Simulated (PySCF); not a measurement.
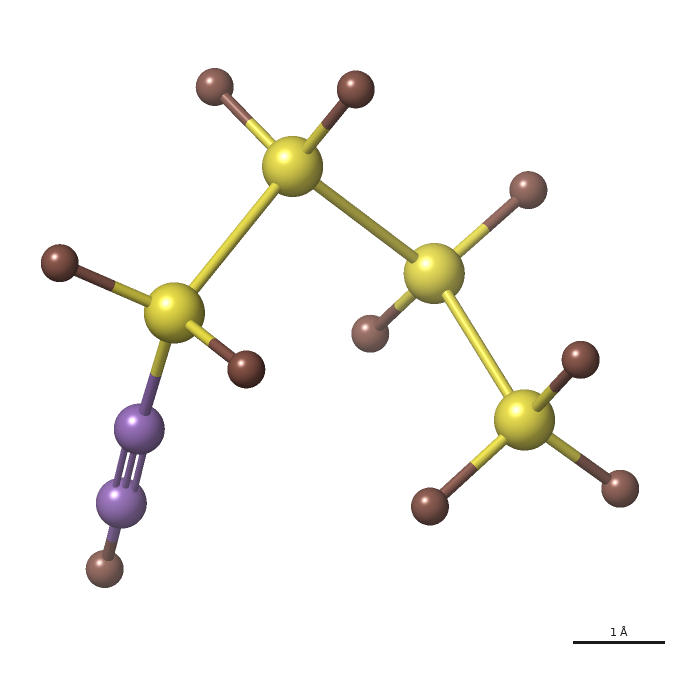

Multiple sticks mark multiple bonds (one Kekulé form). Colours: carbon purple, silicon yellow, hydrogen brown.

The computed structure is the end point of a PBE0-D3(BJ)/def2-SVP optimisation. No frequency run is at hand to confirm it as a minimum.

### Which formula does it have?

C2H10Si4, 16 atoms: 2 carbon, 10 hydrogen and 4 silicon.

### Write the SMILES.

C#C[SiH2][SiH2][SiH2][SiH3]

### How many bonds of each kind are drawn?

9 Si–H, 3 Si–Si, 1 C–C, 1 C–Si, 1 C–H.

Cost: the PBE0-D3(BJ)/def2-SVP geometry optimisation behind this (16 atoms in its input) took 94 s of wall time on one thread (processor not recorded).
